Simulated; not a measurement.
# Electron bands of 2H-MoS₂ 3 layers, 2H (AA') in an electric field

2H-MoS₂ 3 layers, 2H (AA'); a = 3.151 Å in the plane. A PBE calculation by the program (a plane-wave cutoff of 420 eV and 18 × 18 × 1 k-points). The field stands at right angles to the layer. Each panel has its zero at its own valence-band top.

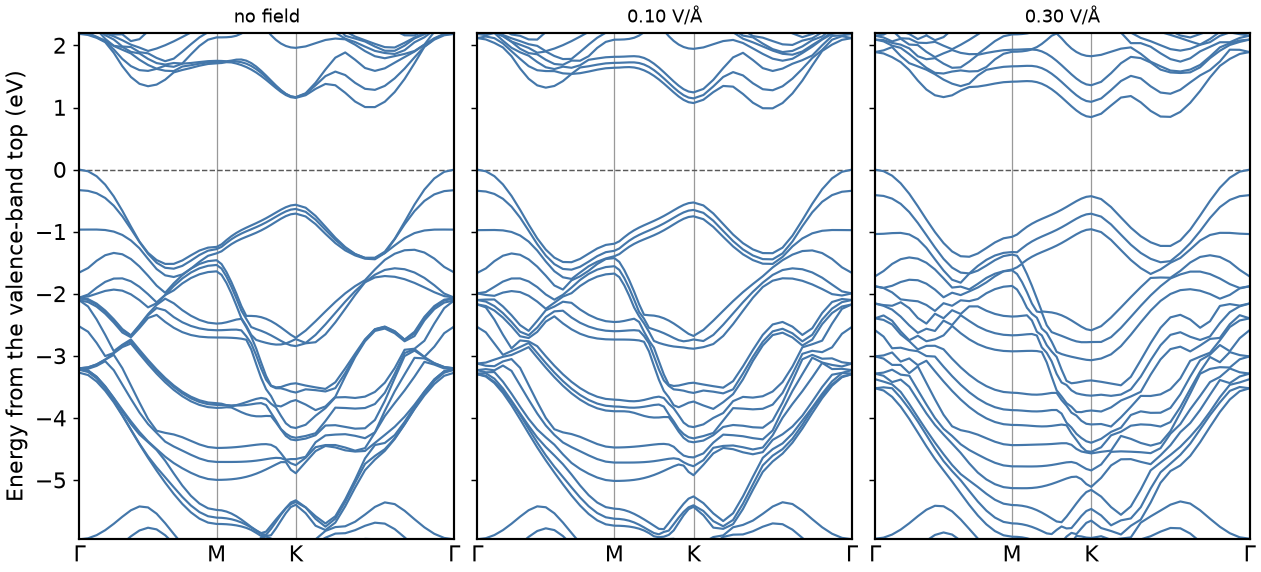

| field | gap on the path (eV) | smallest vertical gap (eV) | valence top | conduction bottom |
| --- | --- | --- | --- | --- |
| no field | 1.01 | 1.72 | Γ | between K and Γ (about 50 % of the way from K) |
| 0.10 V/Å | 0.99 | 1.60 | Γ | between K and Γ (about 50 % of the way from K) |
| 0.30 V/Å | 0.85 | 1.27 | Γ | K |

The gap on this path is largest with no field, 1.01 eV, and smallest with 0.30 V/Å, 0.85 eV. Gaps from PBE tend to fall short of measured ones, often by a third or more. The run leaves out spin–orbit coupling, which splits some of these bands by up to a few tenths of an eV.

What the underlying runs cost (PBE-D3(BJ), MoS2, 9 atoms, k-mesh 18×18×1, cutoff 420 eV), all on 4 threads of Intel Xeon at 2.50GHz (Skylake/Cascade Lake), shared host:

| run | runs | wall time |
| --- | --- | --- |
| SCF, bands and DOS | 1 | 58 s |
| SCF and bands | 2 | 59 to 62 s each |
